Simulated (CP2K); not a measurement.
**A workflow on Si3H7O (SMILES [SiH3]O[SiH][SiH3])**

We compute a structure relaxation (doublet Si3H7O, AM1), then energy and gradient (singlet Si3H7O−, AM1), then a geometry optimisation (singlet Si3H7O−, AM1), then energy and gradient (doublet Si3H7O, AM1) of H7OSi3. 

Program for the calculation: CP2K 2026.2.

## (1) The structure to begin with

The species is Si3H7O (11 atoms), meant as a doublet with charge 0. As SMILES, `[SiH3]O[SiH][SiH3]`. The shape is that of a PBE0-D4/def2-TZVP optimisation. This is one conformer, not always the lowest. The run starts from this shape.

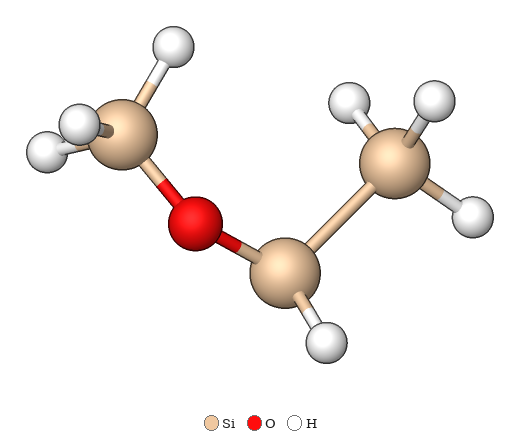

Viewed from a chosen angle; silicon light orange, oxygen red, hydrogen white.

## (2) A structure relaxation at AM1 (run 1)

File mol.inp:

```
&GLOBAL
  PROJECT mol
  RUN_TYPE GEO_OPT
  PRINT_LEVEL LOW
&END GLOBAL
&MOTION
  &GEO_OPT
    OPTIMIZER BFGS
    MAX_ITER 100
    MAX_FORCE 4.5E-04
    RMS_FORCE 3.0E-04
  &END GEO_OPT
  # extra output
  &PRINT
    &TRAJECTORY
      &EACH
        GEO_OPT 1
      &END EACH
    &END TRAJECTORY
    &FORCES ON
      &EACH
        GEO_OPT 1
      &END EACH
    &END FORCES
    &RESTART OFF
    &END RESTART
    &RESTART_HISTORY OFF
    &END RESTART_HISTORY
  &END PRINT
&END MOTION
&FORCE_EVAL
  METHOD Quickstep
  &DFT
    CHARGE 0
    MULTIPLICITY 2
    UNRESTRICTED_KOHN_SHAM T
    # Quickstep
    &QS
      METHOD AM1
      EPS_DEFAULT 1.0E-10
      &SE
        &COULOMB
          CUTOFF [angstrom] 50
          RC_RANGE [angstrom] 0
        &END COULOMB
        &EXCHANGE
          CUTOFF [angstrom] 50
          RC_RANGE [angstrom] 0
        &END EXCHANGE
      &END SE
    &END QS
    # isolated system
    &POISSON
      PERIODIC NONE
      POISSON_SOLVER ANALYTIC
    &END POISSON
    # SCF settings
    &SCF
      SCF_GUESS ATOMIC
      EPS_SCF 1.0E-06
      MAX_SCF 80
      ADDED_MOS 2
      &DIAGONALIZATION
        ALGORITHM STANDARD
      &END DIAGONALIZATION
      &MIXING
        METHOD DIRECT_P_MIXING
        ALPHA 0.4
      &END MIXING
    &END SCF
    # extra output
    &PRINT
      &MOMENTS
        PERIODIC F
        REFERENCE COM
        MAX_MOMENT 1
      &END MOMENTS
      &MULLIKEN OFF
      &END MULLIKEN
      &HIRSHFELD OFF
      &END HIRSHFELD
    &END PRINT
  &END DFT
  &SUBSYS
    # box in angstrom
    &CELL
      ABC [angstrom] 21.5 20.4 19
      PERIODIC NONE
    &END CELL
    &COORD
      Si    -1.775300     1.202300    -0.080500
      O     -1.278100    -0.262900     0.461000
      Si    -0.175700    -1.460900     0.238300
      Si     1.969300    -0.652400    -0.238900
      H     -2.571100     1.041400    -1.323800
      H     -2.610300     1.825900     0.973100
      H     -0.596100     2.063000    -0.363900
      H     -0.221900    -2.326600     1.453100
      H      2.517500     0.255000     0.809200
      H      2.867700    -1.830200    -0.378500
      H      1.939600     0.088200    -1.528600
    &END COORD
    &TOPOLOGY
      &CENTER_COORDINATES
      &END CENTER_COORDINATES
    &END TOPOLOGY
  &END SUBSYS
&END FORCE_EVAL
```

Launch:

```console
OMP_NUM_THREADS=1 cp2k.psmp -i mol.inp -o mol.out
```

The program printed:

```text
CP2K| version string:                                       CP2K version 2026.2
 CP2K| Input file name                                                   mol.inp

 GLOBAL| Basis set file name                                           BASIS_SET
 GLOBAL| Potential file name                                           POTENTIAL
 GLOBAL| Coordinate file name                                      __STD_INPUT__
 GLOBAL| Method name                                                        CP2K
 GLOBAL| Project name                                                        mol
 GLOBAL| Run type                                                        GEO_OPT
 GLOBAL| FFT library                                                       FFTW3
 GLOBAL| Diagonalization library                                       ScaLAPACK
 GLOBAL| Global print level                                                  LOW
 GLOBAL| Total number of message passing processes                             1
 GLOBAL| Number of threads for this process                                    1
 GLOBAL| CPU model name                                 Intel(R) Xeon(R) 6975P-C

 GENERATE|  Preliminary Number of Bonds generated:                             0
 GENERATE|  Achieved consistency in connectivity generation.

                                   2008 - 2015

 SEMIEMPIRICAL|                             Coulomb Integral cutoff/taper values
 SEMIEMPIRICAL| Cutoff [a.u.]                                             94.486
 SEMIEMPIRICAL| Taper  [a.u.]                                             94.486
 SEMIEMPIRICAL| Range  [a.u.]                                              0.000

 SEMIEMPIRICAL|                            Exchange Integral cutoff/taper values
 SEMIEMPIRICAL| Cutoff [a.u.]                                             94.486
 SEMIEMPIRICAL| Taper  [a.u.]                                             94.486
 SEMIEMPIRICAL| Range  [a.u.]                                              0.000

 TOTAL NUMBERS AND MAXIMUM NUMBERS

  Total number of            - Atomic kinds:                                   3
                             - Atoms:                                         11
                             - Shell sets:                                    15
                             - Shells:                                        15
                             - Primitive Cartesian functions:                 90
                             - Cartesian basis functions:                     23
                             - Spherical basis functions:                     23

  Maximum angular momentum of the orbital basis functions:                     1

 SCF PARAMETERS         Density guess:                                    ATOMIC
                        --------------------------------------------------------
                        max_scf:                                              80
                        max_scf_history:                                       0
                        max_diis:                                              4
                        --------------------------------------------------------
                        eps_scf:                                        1.00E-06
                        eps_scf_history:                                0.00E+00
                        eps_diis:                                       1.00E-01
                        eps_eigval:                                     1.00E-05
                        --------------------------------------------------------
                        level_shift [a.u.]:                             0.000000
                        added MOs                                         2    2
                        --------------------------------------------------------
                        Mixing method:                           DIRECT_P_MIXING
                        --------------------------------------------------------
                        No outer SCF

 BFGS| Use rational function optimization for step estimation:                NO
 BFGS| Use model Hessian for initial guess:                                  YES
 BFGS| Restart Hessian:                                                       NO
 BFGS| Trust radius:                                                       0.472

 *******************************************************************************
 ***                     STARTING GEOMETRY OPTIMIZATION                      ***
 ***                                   BFGS                                  ***
 *******************************************************************************

 Extrapolation method: initial_guess

 Spin 1

 Number of electrons:                                                         13
 Number of occupied orbitals:                                                 13
 Number of molecular orbitals:                                                15

 Spin 2

 Number of electrons:                                                         12
 Number of occupied orbitals:                                                 12
 Number of molecular orbitals:                                                14

 Number of orbital functions:                                                 23
 Number of independent orbital functions:                                     23

 SCF WAVEFUNCTION OPTIMIZATION

  Step     Update method      Time    Convergence         Total energy    Change
[... 103 lines left out ...]
  Heat of formation [kcal/mol]:                               -49.54688740058177
[... 33 lines left out ...]
 OPT| Convergence limit for RMS gradient                            0.0003000000
[... 79 lines left out ...]
 OPT| Maximum step size is converged                                          NO
[... 71 lines left out ...]
 SE_DIPOLE| Moment [a.u.]           0.25942128      -0.16118137       0.20461798
[... 58 lines left out ...]
  Step     Update method      Time    Convergence         Total energy    Change
[... 57 lines left out ...]
 OPT| RMS step size is converged                                              NO
[... 68 lines left out ...]
 SE_DIPOLE| Derivative [a.u.]       0.00000000       0.00000000       0.00000000
[... 81 lines left out ...]
  Total energy [eV]:                                         -667.62350579608244
[... 33 lines left out ...]
 OPT| Maximum gradient is converged                                           NO
[... 79 lines left out ...]
 OPT| Convergence limit for maximum step size                       0.0030000000
[... 72 lines left out ...]
 SE_DIPOLE| Dipole type                                             non-periodic
[... 32 lines left out ...]
 OPT| RMS gradient is converged                                               NO
[... 75 lines left out ...]
 OPT| Convergence limit for RMS step size                           0.0015000000
[... 64 lines left out ...]
 SE_DIPOLE| Moment [Debye]          0.62224458      -0.47044143       0.52825840
[... 72 lines left out ...]
  *** SCF run converged in    12 steps ***
[... 39 lines left out ...]
 OPT| Convergence limit for maximum gradient                        0.0004500000
[... 67 lines left out ...]
 OPT| Total energy [hartree]                                      -24.5348401874
[... 80 lines left out ...]
  Heat of formation [kcal/mol]:                               -51.85772593037907
[... 33 lines left out ...]
 OPT| Convergence limit for RMS gradient                            0.0003000000
[... 81 lines left out ...]
 OPT| Maximum step size is converged                                          NO
[... 68 lines left out ...]
 SE_DIPOLE| Moment [Debye]          0.66987217      -0.40873232       0.61067966
[... 77 lines left out ...]
  *** SCF run converged in    17 steps ***
[... 39 lines left out ...]
 OPT| Convergence limit for maximum gradient                        0.0004500000
[... 71 lines left out ...]
 OPT| Total energy [hartree]                                      -24.5349229638
[... 72 lines left out ...]
  Heat of formation [kcal/mol]:                               -51.89976377641285
[... 33 lines left out ...]
 OPT| Convergence limit for RMS gradient                            0.0003000000
[... 75 lines left out ...]
 OPT| Maximum step size is converged                                          NO
[... 68 lines left out ...]
 SE_DIPOLE| Moment [a.u.]           0.27411747      -0.15911119       0.24212703
[... 58 lines left out ...]
  Step     Update method      Time    Convergence         Total energy    Change
[... 49 lines left out ...]
 OPT| RMS step size is converged                                              NO
[... 62 lines left out ...]
 SE_DIPOLE| Derivative [a.u.]       0.00000000       0.00000000       0.00000000
[... 76 lines left out ...]
  Total energy [eV]:                                         -667.62943164920398
[... 33 lines left out ...]
 OPT| Maximum gradient is converged                                           NO
[... 82 lines left out ...]
 OPT| Convergence limit for maximum step size                       0.0030000000
[... 72 lines left out ...]
 SE_DIPOLE| Dipole type                                             non-periodic
[... 32 lines left out ...]
 OPT| RMS gradient is converged                                              YES
[... 83 lines left out ...]
 OPT| Convergence limit for RMS step size                           0.0015000000
[... 63 lines left out ...]
 SE_DIPOLE| Moment [Debye]          0.75397858      -0.41066135       0.63747753
[... 78 lines left out ...]
  *** SCF run converged in    18 steps ***
[... 39 lines left out ...]
 OPT| Convergence limit for maximum gradient                        0.0004500000
[... 69 lines left out ...]
 OPT| Total energy [hartree]                                      -24.5349482394
[... 73 lines left out ...]
  Heat of formation [kcal/mol]:                               -51.91488445068699
[... 1 line left out ...]
 SE_DIPOLE| Dipole type                                             non-periodic
 SE_DIPOLE| Moment [a.u.]           0.29883907      -0.16166890       0.25207291
 SE_DIPOLE| Moment [Debye]          0.75957307      -0.41092131       0.64070536
 SE_DIPOLE| Derivative [a.u.]       0.00000000       0.00000000       0.00000000

 ENERGY| Total FORCE_EVAL ( QS ) energy [hartree]            -24.534948409847750

 OPT| **************************************************************************
 OPT| Step number                                                             35
 OPT| Optimization method                                                   BFGS
 OPT| Total energy [hartree]                                      -24.5349484098
 OPT| Effective energy change [hartree]                            -0.0000001704
 OPT| Predicted energy change [hartree]                            -0.0000001246
 OPT| Scaling factor                                                0.0000000000
 OPT| Step size                                                     0.0023142701
 OPT| Trust radius                                                  0.4724315332
 OPT| Decrease in energy                                                     YES
 OPT| Used time [s]                                                        0.025
 OPT|
 OPT| Maximum step size                                             0.0023142701
 OPT| Convergence limit for maximum step size                       0.0030000000
 OPT| Maximum step size is converged                                         YES
 OPT|
 OPT| RMS step size                                                 0.0008868442
 OPT| Convergence limit for RMS step size                           0.0015000000
 OPT| RMS step size is converged                                             YES
 OPT|
 OPT| Maximum gradient                                              0.0000459325
 OPT| Convergence limit for maximum gradient                        0.0004500000
 OPT| Maximum gradient is converged                                          YES
 OPT|
 OPT| RMS gradient                                                  0.0000190519
 OPT| Convergence limit for RMS gradient                            0.0003000000
 OPT| RMS gradient is converged                                              YES
 OPT| **************************************************************************
 OPT| Estimated peak process memory after this step [MiB]                    189

 *******************************************************************************
 ***                    GEOMETRY OPTIMIZATION COMPLETED                      ***
 *******************************************************************************

 write_final_structure: Optimization converged, writing XYZ file gladly:
  mol-FINAL-1_35.xyz

 write_final_structure: Optimization converged, writing CIF file gladly:
  mol-FINAL-1_35.cif

 write_final_structure: Done!

                    Reevaluating energy at the minimum

 Extrapolation method: ASPC

 Spin 1

 Number of electrons:                                                         13
 Number of occupied orbitals:                                                 13
 Number of molecular orbitals:                                                15

 Spin 2

 Number of electrons:                                                         12
 Number of occupied orbitals:                                                 12
 Number of molecular orbitals:                                                14

 Number of orbital functions:                                                 23
 Number of independent orbital functions:                                     23

 SCF WAVEFUNCTION OPTIMIZATION

  Step     Update method      Time    Convergence         Total energy    Change
  ------------------------------------------------------------------------------
     1 P_Mix/Diag. 0.40E+00    0.0     0.00010422       -24.5349482248 -2.45E+01
     2 P_Mix/Diag. 0.40E+00    0.0     0.00008049       -24.5349482744 -4.96E-08
     3 DIIS/Diag.  0.12E-04    0.0     0.00010879       -24.5349483137 -3.93E-08
     4 DIIS/Diag.  0.29E-05    0.0     0.00000582       -24.5349484093 -9.56E-08
     5 DIIS/Diag.  0.53E-05    0.0     0.00001535       -24.5349484085  7.57E-10
     6 DIIS/Diag.  0.79E-06    0.0     0.00000321       -24.5349484098 -1.29E-09
     7 DIIS/Diag.  0.39E-06    0.0     0.00000194       -24.5349484098 -4.42E-11
     8 DIIS/Diag.  0.13E-06    0.0     0.00000063       -24.5349484098 -1.28E-11

  *** SCF run converged in     8 steps ***

  Core-core repulsion energy [eV]:                           1297.60060659581814
  Core Hamiltonian energy [eV]:                             -1029.15386275114338
  Two-electron integral energy [eV]:                        -1872.15328585172961
  Electronic energy [eV]:                                   -1965.23050567700807

  Total energy [eV]:                                         -667.62989908119005

  Atomic reference energy [eV]:                               665.37865679860056
  Heat of formation [kcal/mol]:                               -51.91488445205582

 SE_DIPOLE| Dipole type                                             non-periodic
 SE_DIPOLE| Moment [a.u.]           0.29883011      -0.16166919       0.25207479
 SE_DIPOLE| Moment [Debye]          0.75955030      -0.41092206       0.64071016
 SE_DIPOLE| Derivative [a.u.]       0.00000000       0.00000000       0.00000000

 ENERGY| Total FORCE_EVAL ( QS ) energy [hartree]            -24.534948409848390

 MEMORY| Estimated peak process memory [MiB]                                 189

 -------------------------------------------------------------------------------
 -                                                                             -
 -                                T I M I N G                                  -
 -                                                                             -
 -------------------------------------------------------------------------------
 SUBROUTINE                       CALLS  ASD         SELF TIME        TOTAL TIME
                                MAXIMUM       AVERAGE  MAXIMUM  AVERAGE  MAXIMUM
 CP2K                                 1  1.0    0.003    0.003    1.210    1.210
 cp_geo_opt                           1  2.0    0.000    0.000    1.204    1.204
 geoopt_bfgs                          1  3.0    0.005    0.005    1.204    1.204
 cp_eval_at                          37  4.0    0.004    0.004    1.176    1.176
 qs_forces                           36  5.0    0.002    0.002    1.154    1.154
 qs_energies                         37  6.0    0.001    0.001    1.108    1.108
 scf_env_do_scf                      37  7.0    0.001    0.001    1.034    1.034
 scf_env_do_scf_inner_loop          541  8.0    0.018    0.018    1.033    1.033
 qs_scf_new_mos                     541  9.0    0.004    0.004    0.770    0.770
 calculate_dm_sparse               1154 10.0    0.003    0.003    0.490    0.490
 cp_dbcsr_plus_fm_fm_t             1154 11.0    0.006    0.006    0.486    0.486
 dbcsr_multiply_generic            1154 12.0    0.020    0.020    0.366    0.366
 rebuild_ks_matrix                  577  9.8    0.001    0.001    0.239    0.239
 build_se_fock_matrix               577 10.8    0.004    0.004    0.238    0.238
 qs_ks_update_qs_env                541  9.0    0.001    0.001    0.212    0.212
 -------------------------------------------------------------------------------

 -------------------------------------------------------------------------------
```

It took 2.2 s on 1 thread of Intel Xeon 6975P-C (Granite Rapids), shared host; peak memory 0.19 GiB.

The path in brief:

```csv
step,energy from the first frame kept (eV),largest force (eV/Å)
1,0.0000,1.6783
3,-0.0847,0.1666
5,-0.0944,0.1336
7,-0.0972,0.0446
9,-0.0982,0.0564
11,-0.0992,0.0434
13,-0.1002,0.0544
15,-0.1008,0.0361
17,-0.1012,0.0362
19,-0.1017,0.0650
21,-0.1019,0.0147
23,-0.1020,0.0225
25,-0.1021,0.0101
27,-0.1022,0.0254
29,-0.1023,0.0251
31,-0.1025,0.0189
33,-0.1027,0.0162
35,-0.1027,0.0027
36,-0.1027,0.0027
```

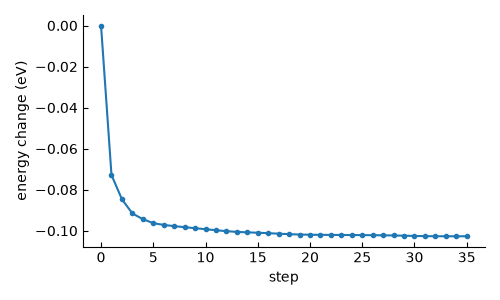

Energy along the run.

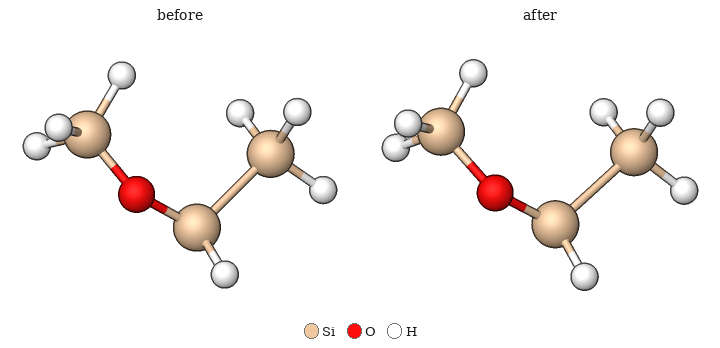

Before and after, at one scale.

After the run. Bond lengths: Si1–O2 1.740 Å, O2–Si3 1.712 Å, Si3–Si4 2.427 Å, Si1–H5 1.456 Å, Si1–H6 1.456 Å, Si1–H7 1.456 Å, Si3–H8 1.455 Å, Si4–H9 1.466 Å, Si4–H10 1.466 Å, Si4–H11 1.466 Å. Some angles: Si1–O2–Si3 134.9°, O2–Si3–Si4 118.0°, O2–Si1–H5 110.3°, O2–Si1–H6 106.9°, O2–Si1–H7 110.6°, O2–Si3–H8 109.8°, Si4–Si3–H8 111.7°, Si3–Si4–H9 110.1°, Si3–Si4–H10 107.6°, Si3–Si4–H11 108.5°.

(Part 1 of 4 ends here.)
